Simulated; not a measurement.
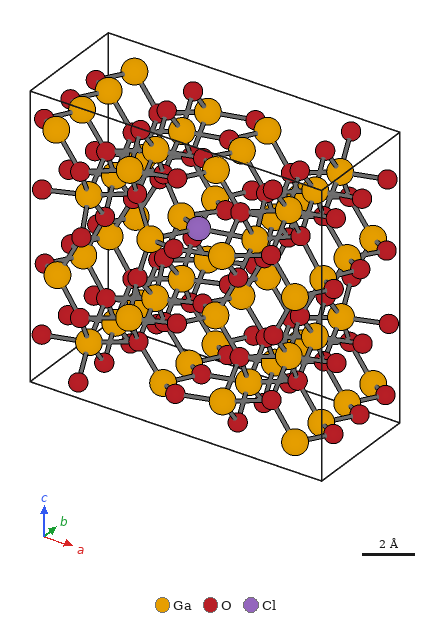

Figure 1. The structure as given in the input (ball-and-stick view of the cell of the calculation, seen slightly off an axis).

# Single-point calculation of Ga48O71Cl (part 1 of 3)

System: Ga48O71Cl (defect cell, 120 atoms in the cell).
Method: DFT, r2SCAN, PAW, plane waves.

Input:
```yaml
crystal:
  lattice:
    - [12.277475, 0.000000, 0.000875]
    - [0.000000, 9.141769, 0.000000]
    - [-2.757181, 0.000000, 11.289146]
  atoms:
    - { symbol: Ga, position: [0.411527, 0.166716, 0.102814] }
    - { symbol: Ga, position: [0.376002, 0.135370, 0.591649], spin: 0.25 }
    - { symbol: Ga, position: [0.411530, 0.499775, 0.102817] }
    - { symbol: Ga, position: [0.376487, 0.530455, 0.591753], spin: 0.25 }
    - { symbol: Ga, position: [0.412186, 0.833240, 0.102699] }
    - { symbol: Ga, position: [0.410755, 0.833065, 0.600877] }
    - { symbol: Ga, position: [0.157488, 0.165991, 0.155978] }
    - { symbol: Ga, position: [0.156472, 0.166531, 0.662214] }
    - { symbol: Ga, position: [0.157476, 0.500433, 0.155995] }
    - { symbol: Ga, position: [0.156525, 0.500045, 0.662117] }
    - { symbol: Ga, position: [0.156663, 0.833216, 0.155631] }
    - { symbol: Ga, position: [0.161729, 0.833237, 0.658085] }
    - { symbol: Ga, position: [0.093830, 0.000259, 0.398675] }
    - { symbol: Ga, position: [0.090038, 0.998358, 0.897903] }
    - { symbol: Ga, position: [0.093118, 0.333348, 0.399083] }
    - { symbol: Ga, position: [0.088816, 0.333294, 0.899353] }
    - { symbol: Ga, position: [0.093795, 0.666455, 0.398675] }
    - { symbol: Ga, position: [0.090054, 0.668162, 0.897917] }
    - { symbol: Ga, position: [0.908736, 0.999627, 0.102560] }
    - { symbol: Ga, position: [0.908860, 0.997778, 0.602513] }
    - { symbol: Ga, position: [0.909375, 0.333219, 0.102724] }
    - { symbol: Ga, position: [0.915934, 0.333255, 0.599893] }
    - { symbol: Ga, position: [0.908709, 0.666800, 0.102528] }
    - { symbol: Ga, position: [0.908909, 0.668715, 0.602513] }
    - { symbol: Ga, position: [0.660356, 0.999973, 0.157814] }
    - { symbol: Ga, position: [0.657581, 0.000987, 0.657293] }
    - { symbol: Ga, position: [0.660515, 0.333224, 0.157194] }
    - { symbol: Ga, position: [0.682681, 0.333177, 0.656336], spin: 0.25 }
    - { symbol: Ga, position: [0.660361, 0.666496, 0.157819] }
    - { symbol: Ga, position: [0.657656, 0.665433, 0.657292] }
    - { symbol: Ga, position: [0.340372, 0.997648, 0.336557] }
    - { symbol: Ga, position: [0.341698, 0.999137, 0.845769] }
    - { symbol: Ga, position: [0.339472, 0.333281, 0.336759] }
    - { symbol: Ga, position: [0.341239, 0.333326, 0.847657] }
    - { symbol: Ga, position: [0.340354, 0.668856, 0.336596] }
    - { symbol: Ga, position: [0.341685, 0.667446, 0.845696] }
    - { symbol: Ga, position: [0.590703, 0.166858, 0.396646] }
    - { symbol: Ga, position: [0.592400, 0.167056, 0.897342] }
    - { symbol: Ga, position: [0.590694, 0.499716, 0.396658] }
    - { symbol: Ga, position: [0.592392, 0.499598, 0.897351] }
    - { symbol: Ga, position: [0.590312, 0.833273, 0.396987] }
    - { symbol: Ga, position: [0.590401, 0.833315, 0.898506] }
    - { symbol: Ga, position: [0.842694, 0.166203, 0.343220] }
    - { symbol: Ga, position: [0.843340, 0.164086, 0.845980] }
    - { symbol: Ga, position: [0.842692, 0.500489, 0.343212] }
    - { symbol: Ga, position: [0.843299, 0.502492, 0.845965] }
    - { symbol: Ga, position: [0.842846, 0.833356, 0.343707] }
    - { symbol: Ga, position: [0.839759, 0.833301, 0.842171] }
    - { symbol: O, position: [0.324367, 0.164146, 0.435522] }
    - { symbol: O, position: [0.334214, 0.166132, 0.946967] }
    - { symbol: O, position: [0.324481, 0.502443, 0.435563] }
    - { symbol: O, position: [0.334205, 0.500539, 0.946974] }
    - { symbol: O, position: [0.334196, 0.833257, 0.443234] }
    - { symbol: O, position: [0.335438, 0.833306, 0.946590] }
    - { symbol: O, position: [0.326720, 0.166466, 0.216590] }
    - { symbol: O, position: [0.322631, 0.164589, 0.723851] }
    - { symbol: O, position: [0.326725, 0.499980, 0.216603] }
    - { symbol: O, position: [0.322704, 0.501820, 0.723816] }
    - { symbol: O, position: [0.327344, 0.833217, 0.216674] }
    - { symbol: O, position: [0.328761, 0.833221, 0.719628] }
    - { symbol: O, position: [0.005976, 0.166334, 0.374629] }
    - { symbol: O, position: [0.004017, 0.165288, 0.872406] }
    - { symbol: O, position: [0.005972, 0.500374, 0.374627] }
    - { symbol: O, position: [0.003989, 0.501303, 0.872456] }
    - { symbol: O, position: [0.006774, 0.833387, 0.376253] }
    - { symbol: O, position: [0.001963, 0.833272, 0.871590] }
    - { symbol: O, position: [0.165418, 0.999306, 0.054170] }
    - { symbol: O, position: [0.175151, 0.002907, 0.555972] }
    - { symbol: O, position: [0.164994, 0.333201, 0.054943] }
    - { symbol: O, position: [0.167521, 0.333230, 0.557755] }
    - { symbol: O, position: [0.165408, 0.667074, 0.054187] }
    - { symbol: O, position: [0.175041, 0.663706, 0.555957] }
    - { symbol: O, position: [0.834835, 0.999664, 0.445573] }
    - { symbol: O, position: [0.832905, 0.998781, 0.945674] }
    - { symbol: O, position: [0.835965, 0.333373, 0.445608] }
    - { symbol: O, position: [0.835398, 0.333300, 0.944988] }
    - { symbol: O, position: [0.834872, 0.667073, 0.445572] }
    - { symbol: O, position: [0.832845, 0.667832, 0.945646] }
    - { symbol: O, position: [0.171974, 0.998104, 0.278317] }
    - { symbol: O, position: [0.172663, 0.997577, 0.782001] }
    - { symbol: O, position: [0.171650, 0.333317, 0.278872] }
    - { symbol: O, position: [0.171844, 0.333339, 0.783647] }
    - { symbol: O, position: [0.171961, 0.668477, 0.278330] }
    - { symbol: O, position: [0.172673, 0.668962, 0.782012] }
    - { symbol: O, position: [0.827978, 0.999658, 0.220144] }
    - { symbol: O, position: [0.826679, 0.998868, 0.718799] }
    - { symbol: O, position: [0.828235, 0.333236, 0.219920] }
    - { symbol: O, position: [0.838301, 0.333188, 0.721071] }
    - { symbol: O, position: [0.827974, 0.666825, 0.220140] }
    - { symbol: O, position: [0.826697, 0.667553, 0.718789] }
    - { symbol: O, position: [0.497997, 0.000161, 0.128386] }
    - { symbol: O, position: [0.492177, 0.002280, 0.625184] }
    - { symbol: O, position: [0.498046, 0.333226, 0.129204] }
    - { symbol: O, position: [0.498007, 0.666299, 0.128403] }
    - { symbol: O, position: [0.492309, 0.663964, 0.625208] }
    - { symbol: O, position: [0.503300, 0.000734, 0.372420] }
    - { symbol: O, position: [0.504356, 0.001076, 0.871788] }
    - { symbol: O, position: [0.502379, 0.333283, 0.373567] }
    - { symbol: O, position: [0.504077, 0.333318, 0.874983] }
    - { symbol: O, position: [0.503279, 0.665854, 0.372428] }
    - { symbol: O, position: [0.504339, 0.665593, 0.871792] }
    - { symbol: O, position: [0.667343, 0.166468, 0.054730] }
    - { symbol: O, position: [0.669172, 0.165998, 0.553667] }
    - { symbol: O, position: [0.667344, 0.499970, 0.054739] }
    - { symbol: O, position: [0.669149, 0.500323, 0.553684] }
    - { symbol: O, position: [0.666301, 0.833223, 0.055222] }
    - { symbol: O, position: [0.661904, 0.833191, 0.555323] }
    - { symbol: O, position: [0.674151, 0.167135, 0.281410] }
    - { symbol: O, position: [0.675999, 0.168608, 0.780133] }
    - { symbol: O, position: [0.674147, 0.499489, 0.281423] }
    - { symbol: O, position: [0.675955, 0.498012, 0.780095] }
    - { symbol: O, position: [0.673823, 0.833318, 0.281703] }
    - { symbol: O, position: [0.670916, 0.833347, 0.779976] }
    - { symbol: O, position: [0.995450, 0.166089, 0.127016] }
    - { symbol: O, position: [0.997288, 0.163451, 0.627282] }
    - { symbol: O, position: [0.995436, 0.500331, 0.127038] }
    - { symbol: O, position: [0.997321, 0.502990, 0.627357] }
    - { symbol: O, position: [0.995057, 0.833190, 0.127491] }
    - { symbol: O, position: [0.999078, 0.833258, 0.626014] }
    - { symbol: Cl, position: [0.488406, 0.332843, 0.627222], spin: 0.25 }
  symmetry: { detect: false }
kpoints:
  mp_grid: { grid: [1, 1, 1], shift: [0.25, 0.25, 0.25] }
hamiltonian:
  xc: r2scan
magnetization:
  spin_polarized: true
scf:
  occupations: { method: fermi_dirac, width: 0.01 }
output:
  forces: true
  eigenvalues: true
  populations: true
  eigenstates: { kpoints: [[0.25, 0.25, 0.25]], e_range: [-6.0, 6.0], localisation: true }
```

Launch command:
```bash
dft run in.yaml --threads 4 --pin off --max-ram 61750MiB --runs-dir r --events-out ev --progress --plain --backend cuda --devices 0, --max-vram 37GiB
```

Log:
```
Pseudopotentials: kind: paw
Functional definition: r2SCAN
  parameter k0 = 0.174
  parameter k1 = 0.065
  parameter a1 = 4.9479
  exchange = r2scan_x(k0 = k0, k1 = k1, a1 = a1)
  correlation = r2scan_c
Crystal: 120 atoms, lattice volume = 1267.091 Å³
Basis set: ecut = 500 eV, 32143 PW (Γ), exchange–correlation on 360×288×360 points (64 copies of the dense FFT grid, shifted against one another)
Bands: 649, of which v1, the nominal top of the filled ones, is band 529 counted from 1 (528 counted from 0)
Symmetry: 1 space group operations
k-points: 1
Non-local potential: Ga, projectors of the file, l = 0: 2, l = 1: 2, l = 2: 3, l = 3: 1
Non-local potential: O, projectors of the file, l = 0: 2, l = 1: 2, l = 2: 1
Non-local potential: Cl, projectors of the file, l = 0: 2, l = 1: 2, l = 2: 2
PAW form: soft (Blöchl's): semilocal exchange-correlation on the pseudo side does not see the compensation charge
PAW frozen core: Ga, regenerated for the run's functional (the file was generated under x = pbe(κ = 0.804, μ = 0.2195149727645171), c = pbe(β = 0.06672455060314922))
PAW frozen core: O, regenerated for the run's functional (the file was generated under x = pbe(κ = 0.804, μ = 0.2195149727645171), c = pbe(β = 0.06672455060314922))
PAW frozen core: Cl, regenerated for the run's functional (the file was generated under x = pbe(κ = 0.804, μ = 0.2195149727645171), c = pbe(β = 0.06672455060314922))
PAW one-centre angular grid: Ga, 590 points (default); XC on 160 Gauss nodes
PAW one-centre angular grid: O, 302 points (default); XC on 160 Gauss nodes
PAW one-centre angular grid: Cl, 302 points (default); XC on 160 Gauss nodes
Initial density: superposition of atomic densities (chi_scale 0.1, normalization cell, long waves kept (reshape's long-wave potential 0.17 eV rms))
Starting moments: Σ|m| = 1 μB on 4 of 120 sites
Initial wavefunctions: pseudopotential atomic-orbital guess
Functional: x = r2scan, c = r2scan; τ floored in thin density (d = 2e-4 eV/Å³)
```

The r2SCAN single point behind this (120 atoms in its input) took 34 s of wall time on one NVIDIA H100 GPU, with 4 threads of AMD EPYC 7R13. The host was shared with other jobs. The program was a development build.
